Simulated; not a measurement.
## Run report: CH₆O₃Sn, molecular dynamics (part 1 of 3)

- system: CH₆O₃Sn
- method: RKS PBE-D4/def2-SVP

It belongs to a series of runs on one base structure; here: dynamics from the start. Figures and captions count atoms from 1; the log counts them from 0 in places.

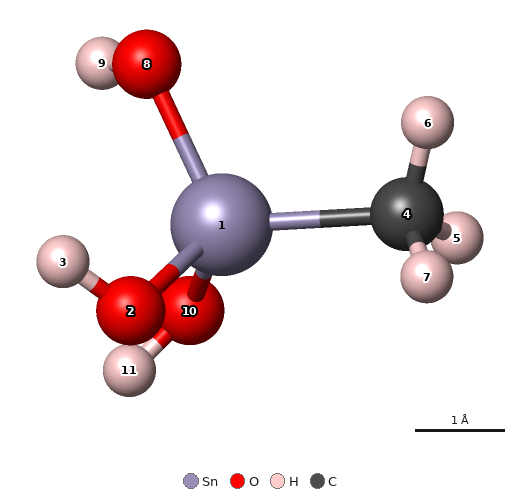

Fig. 1: The structure as given in the input (ball-and-stick view, seen at an oblique angle; atoms are numbered from 1 in the order of the input). Sticks mark near contacts. Bond lengths as drawn: C–H 1.11 Å, C–Sn 2.14 Å, H–O 0.98 Å and O–Sn 2.01 Å.

## Input
```yaml
crystal:
  periodic: [false, false, false]
  atoms:
    - { symbol: Sn, position_ang: [0.024873, -0.102358, -0.004112] }
    - { symbol: O, position_ang: [-0.087981, -0.114412, 2.003671] }
    - { symbol: H, position_ang: [-0.739115, 0.565376, 2.269008] }
    - { symbol: C, position_ang: [2.047742, 0.002966, -0.704959] }
    - { symbol: H, position_ang: [2.179108, -0.743698, -1.510317] }
    - { symbol: H, position_ang: [2.23263, 1.023105, -1.090361] }
    - { symbol: H, position_ang: [2.724235, -0.218706, 0.141572] }
    - { symbol: O, position_ang: [-1.082244, 1.45634, -0.627935] }
    - { symbol: H, position_ang: [-1.904618, 1.099261, -1.018686] }
    - { symbol: O, position_ang: [-0.917727, -1.762347, -0.637079] }
    - { symbol: H, position_ang: [-1.333703, -2.183327, 0.141598] }
basis:
  gaussian: { orbitals: def2-SVP }
hamiltonian:
  xc: pbe
  dispersion: d4
md:
  timestep: 0.5
  n_steps: 150
  ensemble: nvt_langevin
  temperature: 2000.0
  initial_velocities: maxwell_boltzmann
  seed: 210892
  friction: 0.05
```

Hardware: 2 threads of Arm Neoverse V1, 24 GiB of memory available, shared host.

Run as:
```bash
dft run input.yaml --threads 2 --pin off --max-ram 3072MiB --backend cpu --events-out ev --progress --plain --runs-dir out
```

## Output
```
Engine: dft, aarch64-unknown-linux-gnu
Functional definition: PBE
  parameter kappa = 0.804
  parameter beta = 0.06672455060314922
  exchange = pbe_x(kappa = kappa, mu = beta*pi^2/3)
  correlation = pbe_c(beta = beta)
1226 factors; their error is unknown
mean field evaluation 1: about -13073.0754 eV, gradient 1.1e2 eV
mean field evaluation 2: about -12998.4507 eV, gradient 2.1e2 eV
mean field evaluation 4: about -13093.7185 eV, gradient 1.9e1 eV
mean field evaluation 8: about -13094.6349 eV, gradient 1.4e-1 eV
mean field evaluation 16: about -13094.6350 eV, gradient 4.1e-5 eV
mean field -13094.63499944 eV, -481.2189603671 hartree, gradient 4.1e-5 eV, S^2 0.000000; 0 other end points of the search recorded, 0 dependent functions left out
the calculation of the forces begins
reference -13094.63504248 eV, -481.2189619488 hartree; 29, 29 occupied and 83, 83 virtual orbitals, 1226 factors
md step     0: t =     0.00 fs  T =  1818.2 K  F+E_penalty+E_count = -13094.84357422 eV  E_kin = 2.585200 eV  (27 SCF iters)
these checks for a lower state are left out or cut short: starts, cluster_reference, orbital_swaps, neighbouring_geometries, increment
1226 factors; their error is unknown
mean field -13094.57399338 eV, -481.2167184358 hartree, gradient 1.5e-5 eV, S^2 0.000000; 0 other end points of the search recorded, 0 dependent functions left out
the calculation of the forces begins
reference -13094.57403629 eV, -481.2167200127 hartree; 29, 29 occupied and 83, 83 virtual orbitals, 1226 factors
md step     1: t =     0.50 fs  T =  1574.7 K  F+E_penalty+E_count = -13094.78260003 eV  E_kin = 2.238993 eV  (29 SCF iters, 3 dispersion substeps)
[... from here on the SCF iterations and repeated set-up lines of each step are left out, up to the last step ...]
md step     2: t =     1.00 fs  T =  1490.8 K  F+E_penalty+E_count = -13094.62172867 eV  E_kin = 2.119739 eV  (29 SCF iters, 3 dispersion substeps)
md step     3: t =     1.50 fs  T =  1322.3 K  F+E_penalty+E_count = -13094.42442756 eV  E_kin = 1.880114 eV  (29 SCF iters, 3 dispersion substeps)
md step     4: t =     2.00 fs  T =  1121.5 K  F+E_penalty+E_count = -13094.27692333 eV  E_kin = 1.594663 eV  (29 SCF iters, 3 dispersion substeps)
md step     5: t =     2.50 fs  T =   878.4 K  F+E_penalty+E_count = -13094.25477663 eV  E_kin = 1.248901 eV  (29 SCF iters, 3 dispersion substeps)
md step     6: t =     3.00 fs  T =  1013.3 K  F+E_penalty+E_count = -13094.33782830 eV  E_kin = 1.440757 eV  (30 SCF iters, 3 dispersion substeps)
md step     7: t =     3.50 fs  T =  1187.4 K  F+E_penalty+E_count = -13094.45791363 eV  E_kin = 1.688364 eV  (30 SCF iters, 3 dispersion substeps)
md step     8: t =     4.00 fs  T =  1487.9 K  F+E_penalty+E_count = -13094.55330065 eV  E_kin = 2.115550 eV  (31 SCF iters, 3 dispersion substeps)
md step     9: t =     4.50 fs  T =  1511.5 K  F+E_penalty+E_count = -13094.51773429 eV  E_kin = 2.149094 eV  (29 SCF iters, 3 dispersion substeps)
md step    10: t =     5.00 fs  T =  1407.6 K  F+E_penalty+E_count = -13094.35689342 eV  E_kin = 2.001374 eV  (30 SCF iters, 3 dispersion substeps)
md step    11: t =     5.50 fs  T =  1533.8 K  F+E_penalty+E_count = -13094.14057915 eV  E_kin = 2.180791 eV  (31 SCF iters, 3 dispersion substeps)
md step    12: t =     6.00 fs  T =  1386.9 K  F+E_penalty+E_count = -13093.92576296 eV  E_kin = 1.971976 eV  (31 SCF iters, 3 dispersion substeps)
md step    13: t =     6.50 fs  T =  1276.3 K  F+E_penalty+E_count = -13093.75511103 eV  E_kin = 1.814752 eV  (31 SCF iters, 3 dispersion substeps)
md step    14: t =     7.00 fs  T =  1187.2 K  F+E_penalty+E_count = -13093.65572124 eV  E_kin = 1.688058 eV  (31 SCF iters, 3 dispersion substeps)
md step    15: t =     7.50 fs  T =  1480.5 K  F+E_penalty+E_count = -13093.62614984 eV  E_kin = 2.105005 eV  (32 SCF iters, 3 dispersion substeps)
md step    16: t =     8.00 fs  T =  1490.6 K  F+E_penalty+E_count = -13093.63090018 eV  E_kin = 2.119482 eV  (31 SCF iters, 3 dispersion substeps)
md step    17: t =     8.50 fs  T =  1364.0 K  F+E_penalty+E_count = -13093.64874337 eV  E_kin = 1.939469 eV  (30 SCF iters, 3 dispersion substeps)
md step    18: t =     9.00 fs  T =  1377.6 K  F+E_penalty+E_count = -13093.65381436 eV  E_kin = 1.958732 eV  (32 SCF iters, 3 dispersion substeps)
md step    19: t =     9.50 fs  T =  1558.4 K  F+E_penalty+E_count = -13093.61182987 eV  E_kin = 2.215798 eV  (32 SCF iters, 3 dispersion substeps)
md step    20: t =    10.00 fs  T =  1627.9 K  F+E_penalty+E_count = -13093.47833035 eV  E_kin = 2.314642 eV  (33 SCF iters, 3 dispersion substeps)
md step    21: t =    10.50 fs  T =  1662.3 K  F+E_penalty+E_count = -13093.28522849 eV  E_kin = 2.363536 eV  (33 SCF iters, 3 dispersion substeps)
md step    22: t =    11.00 fs  T =  1599.0 K  F+E_penalty+E_count = -13093.19321958 eV  E_kin = 2.273513 eV  (31 SCF iters, 3 dispersion substeps)
md step    23: t =    11.50 fs  T =  1854.6 K  F+E_penalty+E_count = -13093.33941005 eV  E_kin = 2.636984 eV  (31 SCF iters, 3 dispersion substeps)
md step    24: t =    12.00 fs  T =  2298.4 K  F+E_penalty+E_count = -13093.65897659 eV  E_kin = 3.268057 eV  (31 SCF iters, 3 dispersion substeps)
md step    25: t =    12.50 fs  T =  2290.8 K  F+E_penalty+E_count = -13093.91598546 eV  E_kin = 3.257141 eV  (31 SCF iters, 3 dispersion substeps)
md step    26: t =    13.00 fs  T =  2398.2 K  F+E_penalty+E_count = -13094.00804525 eV  E_kin = 3.409839 eV  (32 SCF iters, 3 dispersion substeps)
md step    27: t =    13.50 fs  T =  1994.5 K  F+E_penalty+E_count = -13093.91516646 eV  E_kin = 2.835945 eV  (31 SCF iters, 3 dispersion substeps)
md step    28: t =    14.00 fs  T =  1868.1 K  F+E_penalty+E_count = -13093.65742688 eV  E_kin = 2.656148 eV  (31 SCF iters, 3 dispersion substeps)
md step    29: t =    14.50 fs  T =  1841.1 K  F+E_penalty+E_count = -13093.28189618 eV  E_kin = 2.617755 eV  (31 SCF iters, 3 dispersion substeps)
md step    30: t =    15.00 fs  T =  1494.3 K  F+E_penalty+E_count = -13092.90254641 eV  E_kin = 2.124695 eV  (32 SCF iters, 3 dispersion substeps)
md step    31: t =    15.50 fs  T =  1216.0 K  F+E_penalty+E_count = -13092.68095214 eV  E_kin = 1.728939 eV  (31 SCF iters, 3 dispersion substeps)
md step    32: t =    16.00 fs  T =  1099.6 K  F+E_penalty+E_count = -13092.64079442 eV  E_kin = 1.563449 eV  (31 SCF iters, 3 dispersion substeps)
md step    33: t =    16.50 fs  T =  1215.7 K  F+E_penalty+E_count = -13092.75021138 eV  E_kin = 1.728530 eV  (32 SCF iters, 3 dispersion substeps)
md step    34: t =    17.00 fs  T =  1156.3 K  F+E_penalty+E_count = -13092.93352661 eV  E_kin = 1.644109 eV  (32 SCF iters, 3 dispersion substeps)
md step    35: t =    17.50 fs  T =  1363.0 K  F+E_penalty+E_count = -13093.10419090 eV  E_kin = 1.938019 eV  (32 SCF iters, 3 dispersion substeps)
md step    36: t =    18.00 fs  T =  1574.2 K  F+E_penalty+E_count = -13093.22059382 eV  E_kin = 2.238252 eV  (30 SCF iters, 3 dispersion substeps)
md step    37: t =    18.50 fs  T =  1785.2 K  F+E_penalty+E_count = -13093.26585925 eV  E_kin = 2.538242 eV  (32 SCF iters, 3 dispersion substeps)
md step    38: t =    19.00 fs  T =  1683.7 K  F+E_penalty+E_count = -13093.20629939 eV  E_kin = 2.394049 eV  (32 SCF iters, 3 dispersion substeps)
md step    39: t =    19.50 fs  T =  1904.2 K  F+E_penalty+E_count = -13093.06321151 eV  E_kin = 2.707524 eV  (33 SCF iters, 3 dispersion substeps)
md step    40: t =    20.00 fs  T =  1913.5 K  F+E_penalty+E_count = -13092.91629883 eV  E_kin = 2.720724 eV  (32 SCF iters, 3 dispersion substeps)
md step    41: t =    20.50 fs  T =  1890.8 K  F+E_penalty+E_count = -13092.87219621 eV  E_kin = 2.688401 eV  (30 SCF iters, 3 dispersion substeps)
md step    42: t =    21.00 fs  T =  1739.8 K  F+E_penalty+E_count = -13092.95238542 eV  E_kin = 2.473715 eV  (31 SCF iters, 3 dispersion substeps)
md step    43: t =    21.50 fs  T =  2002.6 K  F+E_penalty+E_count = -13093.06701759 eV  E_kin = 2.847379 eV  (30 SCF iters, 3 dispersion substeps)
md step    44: t =    22.00 fs  T =  2283.1 K  F+E_penalty+E_count = -13093.18446210 eV  E_kin = 3.246260 eV  (31 SCF iters, 3 dispersion substeps)
md step    45: t =    22.50 fs  T =  2573.7 K  F+E_penalty+E_count = -13093.33727098 eV  E_kin = 3.659399 eV  (31 SCF iters, 3 dispersion substeps)
md step    46: t =    23.00 fs  T =  2798.9 K  F+E_penalty+E_count = -13093.48568614 eV  E_kin = 3.979603 eV  (30 SCF iters, 3 dispersion substeps)
md step    47: t =    23.50 fs  T =  2943.9 K  F+E_penalty+E_count = -13093.54860311 eV  E_kin = 4.185783 eV  (31 SCF iters, 3 dispersion substeps)
md step    48: t =    24.00 fs  T =  3100.8 K  F+E_penalty+E_count = -13093.50923258 eV  E_kin = 4.408836 eV  (30 SCF iters, 3 dispersion substeps)
md step    49: t =    24.50 fs  T =  2867.8 K  F+E_penalty+E_count = -13093.35958750 eV  E_kin = 4.077600 eV  (31 SCF iters, 3 dispersion substeps)
md step    50: t =    25.00 fs  T =  2445.1 K  F+E_penalty+E_count = -13093.15986390 eV  E_kin = 3.476595 eV  (30 SCF iters, 3 dispersion substeps)
md step    51: t =    25.50 fs  T =  2173.9 K  F+E_penalty+E_count = -13093.00948733 eV  E_kin = 3.090947 eV  (30 SCF iters, 3 dispersion substeps)
md step    52: t =    26.00 fs  T =  2158.9 K  F+E_penalty+E_count = -13092.95943955 eV  E_kin = 3.069600 eV  (32 SCF iters, 3 dispersion substeps)
md step    53: t =    26.50 fs  T =  2383.7 K  F+E_penalty+E_count = -13093.04508514 eV  E_kin = 3.389252 eV  (31 SCF iters, 3 dispersion substeps)
md step    54: t =    27.00 fs  T =  2745.3 K  F+E_penalty+E_count = -13093.23013292 eV  E_kin = 3.903408 eV  (32 SCF iters, 3 dispersion substeps)
md step    55: t =    27.50 fs  T =  2783.6 K  F+E_penalty+E_count = -13093.48061459 eV  E_kin = 3.957892 eV  (32 SCF iters, 3 dispersion substeps)
md step    56: t =    28.00 fs  T =  2917.6 K  F+E_penalty+E_count = -13093.75039699 eV  E_kin = 4.148468 eV  (30 SCF iters, 3 dispersion substeps)
md step    57: t =    28.50 fs  T =  2842.8 K  F+E_penalty+E_count = -13093.92368944 eV  E_kin = 4.042021 eV  (31 SCF iters, 3 dispersion substeps)
md step    58: t =    29.00 fs  T =  2910.3 K  F+E_penalty+E_count = -13093.88994439 eV  E_kin = 4.138032 eV  (30 SCF iters, 3 dispersion substeps)
md step    59: t =    29.50 fs  T =  2947.3 K  F+E_penalty+E_count = -13093.61565514 eV  E_kin = 4.190717 eV  (30 SCF iters, 3 dispersion substeps)
md step    60: t =    30.00 fs  T =  2713.4 K  F+E_penalty+E_count = -13093.32832713 eV  E_kin = 3.858065 eV  (29 SCF iters, 3 dispersion substeps)
md step    61: t =    30.50 fs  T =  2924.7 K  F+E_penalty+E_count = -13093.34330619 eV  E_kin = 4.158581 eV  (29 SCF iters, 3 dispersion substeps)
md step    62: t =    31.00 fs  T =  3142.6 K  F+E_penalty+E_count = -13093.55119566 eV  E_kin = 4.468374 eV  (30 SCF iters, 3 dispersion substeps)
md step    63: t =    31.50 fs  T =  2719.0 K  F+E_penalty+E_count = -13093.58138333 eV  E_kin = 3.865994 eV  (30 SCF iters, 3 dispersion substeps)
md step    64: t =    32.00 fs  T =  2625.6 K  F+E_penalty+E_count = -13093.36027276 eV  E_kin = 3.733181 eV  (31 SCF iters, 3 dispersion substeps)
md step    65: t =    32.50 fs  T =  2636.9 K  F+E_penalty+E_count = -13093.00830990 eV  E_kin = 3.749301 eV  (32 SCF iters, 3 dispersion substeps)
md step    66: t =    33.00 fs  T =  2200.3 K  F+E_penalty+E_count = -13092.70152595 eV  E_kin = 3.128469 eV  (33 SCF iters, 3 dispersion substeps)
md step    67: t =    33.50 fs  T =  2204.9 K  F+E_penalty+E_count = -13092.53593228 eV  E_kin = 3.135077 eV  (33 SCF iters, 3 dispersion substeps)
md step    68: t =    34.00 fs  T =  1954.5 K  F+E_penalty+E_count = -13092.49086093 eV  E_kin = 2.779060 eV  (33 SCF iters, 3 dispersion substeps)
md step    69: t =    34.50 fs  T =  1956.6 K  F+E_penalty+E_count = -13092.53512220 eV  E_kin = 2.782034 eV  (33 SCF iters, 3 dispersion substeps)
md step    70: t =    35.00 fs  T =  1937.3 K  F+E_penalty+E_count = -13092.62724641 eV  E_kin = 2.754616 eV  (32 SCF iters, 3 dispersion substeps)
md step    71: t =    35.50 fs  T =  2099.8 K  F+E_penalty+E_count = -13092.78239160 eV  E_kin = 2.985553 eV  (31 SCF iters, 3 dispersion substeps)
md step    72: t =    36.00 fs  T =  2257.4 K  F+E_penalty+E_count = -13093.00385175 eV  E_kin = 3.209641 eV  (29 SCF iters, 3 dispersion substeps)
md step    73: t =    36.50 fs  T =  2169.6 K  F+E_penalty+E_count = -13093.19111165 eV  E_kin = 3.084906 eV  (32 SCF iters, 3 dispersion substeps)
md step    74: t =    37.00 fs  T =  2411.5 K  F+E_penalty+E_count = -13093.26620385 eV  E_kin = 3.428808 eV  (32 SCF iters, 3 dispersion substeps)
md step    75: t =    37.50 fs  T =  2272.4 K  F+E_penalty+E_count = -13093.19225880 eV  E_kin = 3.231062 eV  (31 SCF iters, 3 dispersion substeps)
md step    76: t =    38.00 fs  T =  2358.7 K  F+E_penalty+E_count = -13092.98409348 eV  E_kin = 3.353733 eV  (29 SCF iters, 3 dispersion substeps)
md step    77: t =    38.50 fs  T =  2421.5 K  F+E_penalty+E_count = -13092.76974455 eV  E_kin = 3.443058 eV  (30 SCF iters, 3 dispersion substeps)
md step    78: t =    39.00 fs  T =  2739.6 K  F+E_penalty+E_count = -13092.71862919 eV  E_kin = 3.895359 eV  (30 SCF iters, 3 dispersion substeps)
md step    79: t =    39.50 fs  T =  2753.1 K  F+E_penalty+E_count = -13092.82431406 eV  E_kin = 3.914557 eV  (30 SCF iters, 3 dispersion substeps)
md step    80: t =    40.00 fs  T =  2989.4 K  F+E_penalty+E_count = -13093.04675992 eV  E_kin = 4.250515 eV  (31 SCF iters, 3 dispersion substeps)
md step    81: t =    40.50 fs  T =  2741.0 K  F+E_penalty+E_count = -13093.29603923 eV  E_kin = 3.897251 eV  (30 SCF iters, 3 dispersion substeps)
md step    82: t =    41.00 fs  T =  2778.8 K  F+E_penalty+E_count = -13093.40256371 eV  E_kin = 3.951056 eV  (30 SCF iters, 3 dispersion substeps)
md step    83: t =    41.50 fs  T =  2813.9 K  F+E_penalty+E_count = -13093.29713952 eV  E_kin = 4.000963 eV  (32 SCF iters, 3 dispersion substeps)
md step    84: t =    42.00 fs  T =  2763.5 K  F+E_penalty+E_count = -13093.02555482 eV  E_kin = 3.929255 eV  (32 SCF iters, 3 dispersion substeps)
md step    85: t =    42.50 fs  T =  2623.1 K  F+E_penalty+E_count = -13092.64053378 eV  E_kin = 3.729665 eV  (32 SCF iters, 3 dispersion substeps)
md step    86: t =    43.00 fs  T =  2414.1 K  F+E_penalty+E_count = -13092.22015099 eV  E_kin = 3.432509 eV  (32 SCF iters, 3 dispersion substeps)
md step    87: t =    43.50 fs  T =  2311.8 K  F+E_penalty+E_count = -13091.85294840 eV  E_kin = 3.287083 eV  (32 SCF iters, 3 dispersion substeps)
md step    88: t =    44.00 fs  T =  2158.2 K  F+E_penalty+E_count = -13091.55250852 eV  E_kin = 3.068678 eV  (33 SCF iters, 3 dispersion substeps)
md step    89: t =    44.50 fs  T =  1798.9 K  F+E_penalty+E_count = -13091.36232916 eV  E_kin = 2.557723 eV  (33 SCF iters, 3 dispersion substeps)
md step    90: t =    45.00 fs  T =  1761.9 K  F+E_penalty+E_count = -13091.32005956 eV  E_kin = 2.505121 eV  (33 SCF iters, 3 dispersion substeps)
md step    91: t =    45.50 fs  T =  1845.2 K  F+E_penalty+E_count = -13091.38711053 eV  E_kin = 2.623593 eV  (32 SCF iters, 3 dispersion substeps)
```

The PBE-D4/def2-SVP dynamics run behind this (11 atoms in its input) needed 5.8 min (wall time) on 2 threads of Arm Neoverse V1. The machine was shared, so the time is rough. The program was a development build.
